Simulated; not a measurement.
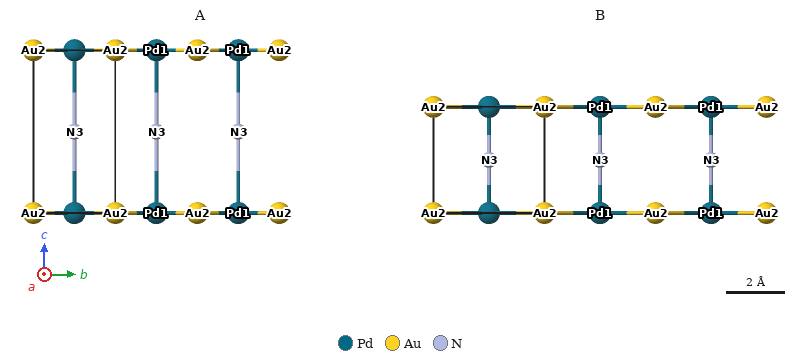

Two geometries of a crystal of PdAuN (a generated structure, set up in P4/mmm) (coarse preliminary run), drawn at one scale. One is the start of a relaxation, the other its converged end. A ball-and-stick model of the cell of the calculation, repeated 1 × 3 × 1 with one cell outlined, seen along the a axis.

Computed with DFT PBE, scalar-relativistic, plane waves, PAW. (plane-wave cutoff 420 eV; k-point mesh 6 × 6 × 4; occupations gaussian; smearing width 0.1 eV; collinear spin; cell and atoms relaxed; force threshold 0.04 eV/Å; at most 70 steps)

### Which geometry has the lower energy?

Structure B is the relaxed one. The energy falls by 6412 meV per atom in 16 accepted moves (18 points after the start). All forces vanish by symmetry, so only the cell relaxes. The pressure goes from 179.80 to 0.11 GPa. The SCF was repeated twice at an unchanged geometry on a basis and grid sized afresh for the cell, which shifted the energy by 246 meV per atom at most. The atoms keep their places relative to the cell (all moves are under 0.005 Å). The drawn cell changes as follows: a = b 2.836 → 3.842 Å (+35.5 %), c 5.634 → 3.674 Å (−34.8 %); the volume changes by +19.7 %. Near-neighbour distances that change, for instance: Pd1–N3 2.817 → 1.837 Å, Pd1–Au2 2.005 → 2.716 Å. The space group stays P4/mmm (No. 123). The program noted that the starting moments weren't kept. The run may lie on a higher electronic state than the lowest, so the end point isn't shown to be the ground-state structure. The run took 110 s on 1 thread of Intel(R) Xeon(R) Platinum 8259CL CPU @ 2.50GHz (Skylake/Cascade Lake) (shared host), peak memory 0.52 GiB.
